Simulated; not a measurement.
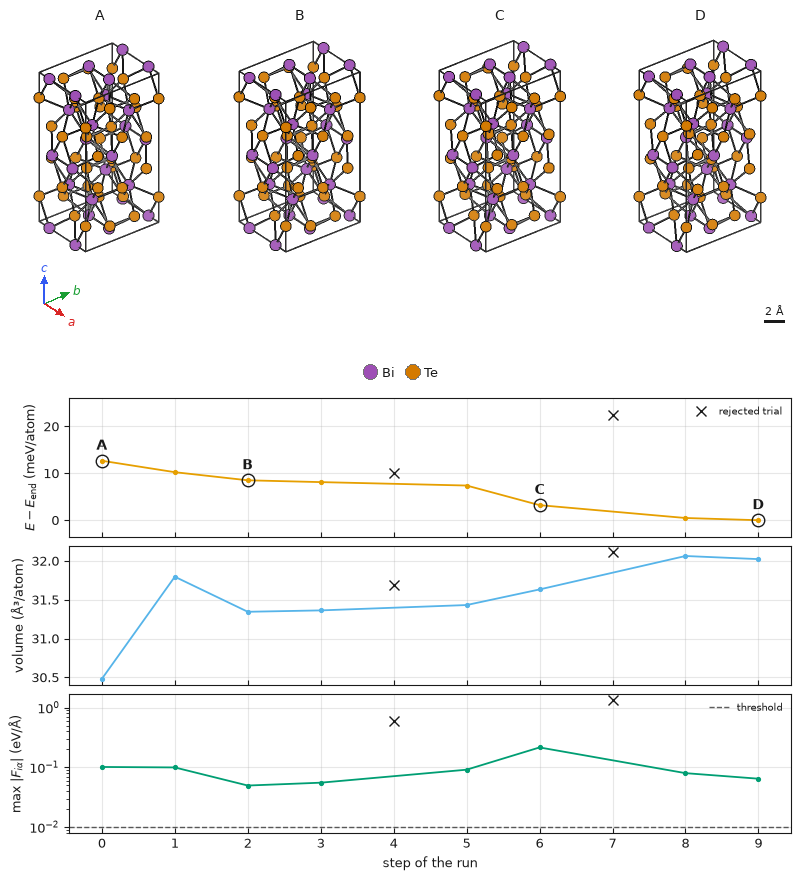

Frames of a relaxation of a crystal of Bi$_{2}$Te$_{3}$ (built on the K2P3-69 type type), marked on the history of the run. A ball-and-stick model of the conventional cell (4 times the calculation's cell), seen from a free direction. Lengths and directions refer to the drawn axes.

Computed with an electronic-structure code, DFT, r2SCAN+rVV10, plane waves, PAW. Set-up: plane-wave cutoff 500 eV; k-point mesh 4 × 4 × 4; occupations fermi dirac; smearing width 0.03 eV; no spin polarisation; cell and atoms relaxed; force threshold 0.01 eV/Å; at most 120 steps.

### Describe the path.

The run was cut off at its time limit before the relaxation converged, so the last structure is only a point on the way. After 7 accepted moves (9 points after the start) the energy has fallen by 12.7 meV per atom. Largest force component: 0.1 eV/Å at the start, 0.064 eV/Å at the end. The pressure goes from 1.41 to 0.10 GPa. The line search rejected the trial steps at points 4, 7 of the run. The largest moves relative to the cell, 0.23 Å, are those of Te atoms. Largest moves by element: Te 0.23 Å, Bi 0.12 Å. Cell: a 7.526 → 7.670 Å (+1.9 %), b 9.316 → 9.464 Å (+1.6 %), c 17.388 → 17.647 Å (+1.5 %). Volume +5.1 %. Among the contacts that change: Te–Te 3.141 → 2.859 Å, Bi–Bi 3.299 → 3.131 Å, Bi–Te 3.213 → 3.359 Å, Bi–Te 3.303 → 3.404 Å. Bond angles that change, for instance: Bi–Te–Bi 160.8° → 167.9°, Bi–Te–Te 60.7° → 64.8°, Bi–Te–Te 103.6° → 107.0°. The space group stays Fmmm (No. 69). From step 0 to 2: Te atoms move most (0.03 Å), volume +2.8 %, energy −4.2 meV per atom. From step 2 to 6: Te atoms move most (0.15 Å), volume +0.9 %, energy −5.3 meV per atom. From step 6 to 9: Bi and Te atoms move most (0.06 Å), volume +1.2 %, energy −3.2 meV per atom.

```tsv
step	E − E(0), meV/atom	largest force component, eV/Å	pressure, GPa	volume, Å³/atom	note
0	0.00	0.1012	1.41	30.481	
1	-2.44	0.0994	-0.87	31.797	
2	-4.17	0.0495	-0.07	31.345	
3	-4.56	0.0552	0.01	31.363	
4	-2.69	0.5856	1.04	31.686	rejected
5	-5.29	0.0911	0.02	31.432	
6	-9.47	0.2150	0.33	31.633	
7	9.84	1.3237	1.42	32.113	rejected
8	-12.21	0.0798	-0.02	32.064	
9	-12.69	0.0644	0.10	32.023
```

The r2SCAN+rVV10 relaxation behind this (10 atoms in its input) was stopped at its time limit after 7.6 min of wall time on 4 threads of Arm Neoverse V1, with a peak memory of 2.6 GiB. Launch command: `dft run input.yaml --threads 4 --pin off --max-ram 4608MiB --backend cpu --events-out ev --progress --plain --runs-dir out`. The host was shared, and the program was a development build.
